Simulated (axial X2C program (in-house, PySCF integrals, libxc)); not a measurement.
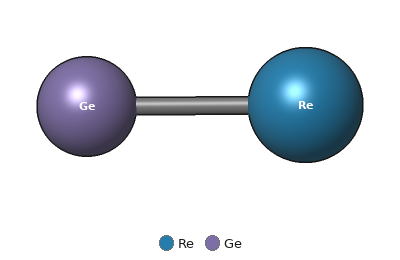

The molecule at the reference distance of 2.303 Å.

# Relativistic diatomic calculation for ReGe

ReGe, single determinant with Ω = 3/2. Computed at this level: HF, two-component X2C with atomic mean-field Coulomb and Gaunt terms, Re dyall-cv3z, Ge dyall-cv3z (cores contracted) (axial X2C program (in-house, PySCF integrals, libxc)).

**The input**
```
{"zs": [75, 32], "q": 0, "bas": ["dyall-cv3z", "dyall-cv3z"], "levels": ["PBE0", "HF", "B97-3"], "cc": true, "r0": 2.52, "thr": -1.0, "nmax": 90, "npts": 10, "nst": 2, "ntry": 6}
```

The line is the task of a batch: nuclear charges, charge, bases, the levels to run, a first guess of the distance and further settings. This report covers HF with spin-orbit coupling. The log is that of the reference distance 2.303 Å.

Launched within a batch (the task file carries these settings):
```bash
python <driver script> task.json out
```

**Output**
```
two-component X2C + atomic mean field  HF
basis functions 293  fitting functions 1507  grid points 5799
iter        total energy     max residual
   1     -18784.066605453     1.08e+00
   2     -18784.135084180     1.62e-02
   3     -18784.146738508     1.68e-02
   4     -18784.151717106     4.83e-03
   5     -18784.157462737     3.49e-03
   6     -18784.162255205     2.54e-03
   7     -18784.163602120     2.06e-03
   8     -18784.164098698     1.69e-03
   9     -18784.164524213     8.37e-04
  10     -18784.164700053     3.55e-04
  11     -18784.164725181     1.55e-04
  12     -18784.164730615     6.46e-05
  13     -18784.164731794     4.67e-05
  14     -18784.164732263     3.67e-05
  15     -18784.164732501     2.85e-05
  16     -18784.164732668     2.02e-05
  17     -18784.164732824     1.23e-05
  18     -18784.164732901     9.57e-06
  19     -18784.164732938     6.92e-06
  20     -18784.164732950     4.63e-06
  21     -18784.164732956     2.27e-06
  22     -18784.164732958     1.51e-06
  23     -18784.164732959     1.14e-06
converged
one-electron -26908.64084268  Coulomb 7998.60778331  exact exchange -410.18515257  xc functional 0.00000000  nuclear repulsion 551.46561277  atomic mean-field constant -15.41213379
```

**The points of the curve**

```
R (Å)    E (hartree)  dipole (D; origin at the first atom, positive when the second is positive)  highest filled (eV)  lowest empty (eV)
2.165  −18784.141538                                                                       −2.39                −7.96              −0.03
2.234  −18784.155073                                                                       −2.48                −7.86              −0.01
2.303  −18784.164733                                                                       −2.60                −7.73               0.01
2.384  −18784.172265                                                                       −2.77                −7.59               0.02
2.464  −18784.176765                                                                       −2.97                −7.46               0.03
```

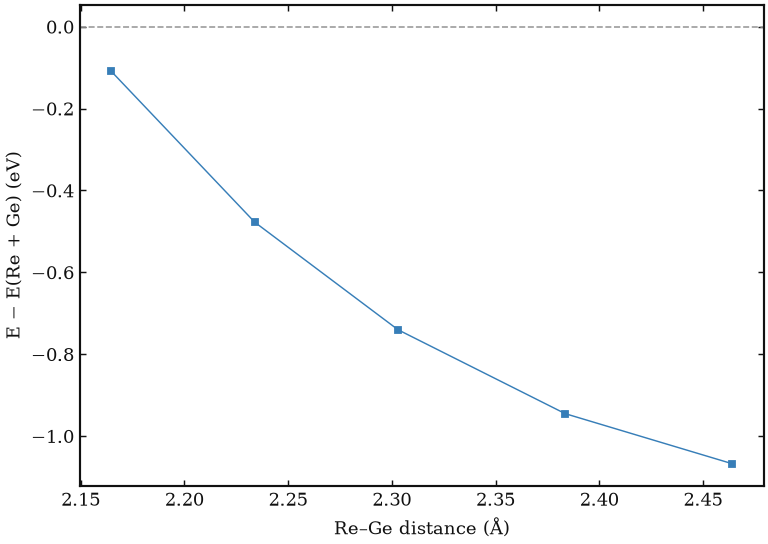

Energy at 5 bond lengths, for one set of occupations held fixed; the line joins the points. The lowest point is at 2.46 Å, the end of the range, so no minimum is bracketed. The lowest point lies 1.07 eV below Re + Ge.

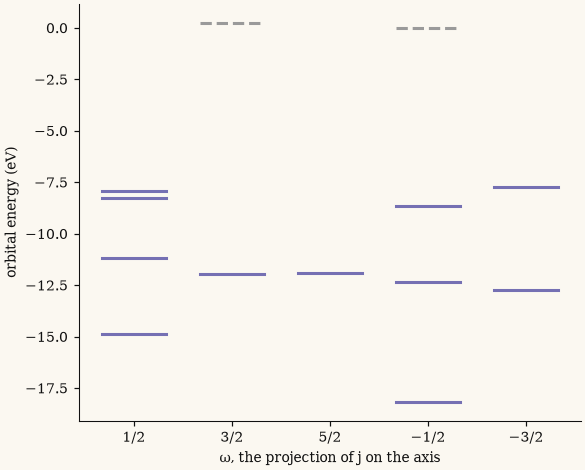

Orbital energies near the frontier at 2.30 Å, filled (solid) and empty (dashed). The highest filled spinor (−3/2; 62 % Ge p, 22 % Re d) lies at −7.73 eV, the lowest empty one (−1/2; 78 % Re p, 19 % Ge p) at 0.01 eV.

**Key numbers**

- outcome: converged
- hardware: 1 thread of Intel Xeon (Emerald Rapids), 16 GiB of memory available, shared host
- wall time: 13 s
- peak memory: 0.79 GiB

**Notes**

Hartree–Fock lacks correlation, so it usually binds too weakly. Limits: 5 of the 10 points asked for were kept.
